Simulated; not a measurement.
# BH2SO (SMILES O[B]S): the energy, rung by rung

The species is BH2SO (5 atoms), meant as a doublet with charge 0. SMILES: `O[B]S`. The shape is that of a PBE0-D4/def2-TZVP optimisation. This is a higher conformer, about 7 kJ/mol above the lowest found by a separate search.

```tsv
atom	x (Å)	y (Å)	z (Å)
O	-1.2947	-0.0547	-0.4356
B	-0.4543	0.8256	0.1097
S	1.2538	0.6942	0.6111
H	-0.9471	-0.9400	-0.6047
H	1.4921	-0.5986	0.2782
```

Quantity: the energy change with the B2–S3 bond stretched from 1.785 to 2.231 Å, in eV. The values are calculated.

```csv
level,kind,program,value (eV),less FCI/STO-3G,CPU time (all runs)
USVWN5/STO-3G,LDA,unnamed code,1.58,+0.18,2.1 s
U-revPBE/STO-3G,GGA,unnamed code,1.34,-0.06,4 s
UBLYP/STO-3G,GGA,unnamed code,1.24,-0.16,3.9 s
UCAM-B3LYP/STO-3G,range-separated hybrid,unnamed code,1.54,+0.14,4.8 s
UHSE06/STO-3G,range-separated hybrid,unnamed code,1.57,+0.17,4.9 s
UB2PLYP/STO-3G,double hybrid,unnamed code,1.48,+0.08,4.6 s
RPA@PBE/STO-3G,RPA,unnamed code,1.25,-0.15,4.4 s
FCI/STO-3G,exact in the basis,unnamed code,1.40,0.00,2.4 min
```

FCI/STO-3G is exact within its basis and frozen core, so for wave-function methods in that basis the difference is their error; functionals converge differently with the basis, so for them it is only a difference. The first shape isn't each level's own minimum. The values span 1.24 to 1.58 eV. All rows use very small basis sets, so even the best lies far from the true value. CPU times are rough (shared hosts): they show what a rung costs within a factor of a few.

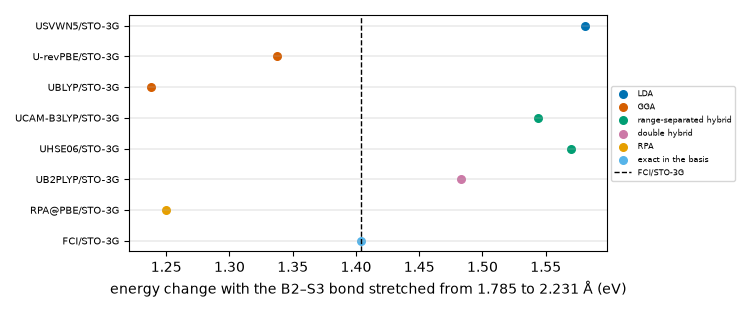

The values of the table, level by level.
